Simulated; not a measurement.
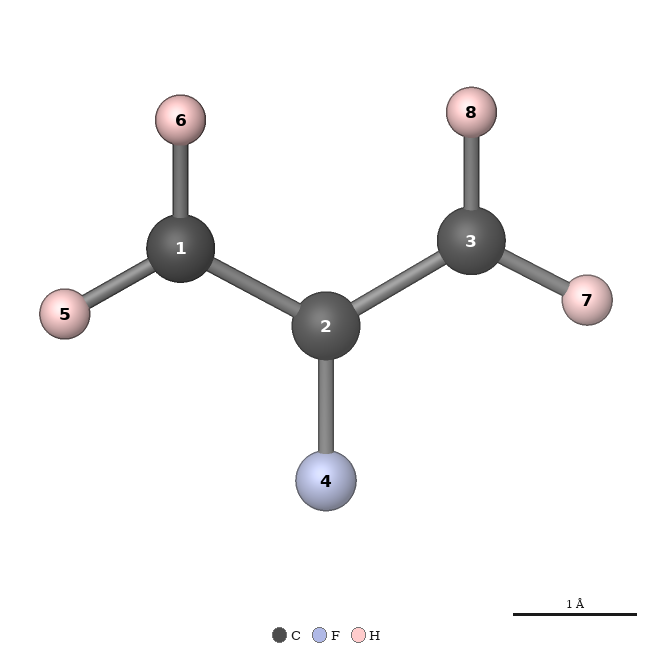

Orthographic view. Distant atoms are faded towards the background colour. State: charge +1, singlet. The computed structure is the end point of a PBE0-D4/def2-TZVP optimisation. No frequency run is at hand to confirm it as a minimum.

Write a Z-matrix (Å, degrees) in the order of the atom numbers, with these reference atoms: 2 to 1; 3 to 2, 1; 4 to 2, 3, 1; 5 to 1, 2, 4; 6 to 1, 5, 2; 7 to 3, 2, 4; 8 to 3, 7, 2.

```
C  
C    1   1.376
C    2   1.376   1   120.1
F    2   1.307   3   119.9   1   180.0
H    1   1.088   2   121.0   4     0.0
H    1   1.085   5   119.0   2   180.0
H    3   1.088   2   121.0   4     0.0
H    3   1.085   7   119.0   2   180.0
```

Time and hardware: the PBE0-D4/def2-TZVP relaxation behind this (8 atoms in its input) needed 14 s (wall time) on 2 threads of Arm Neoverse V2. The host was shared with other jobs. The program was a development build.
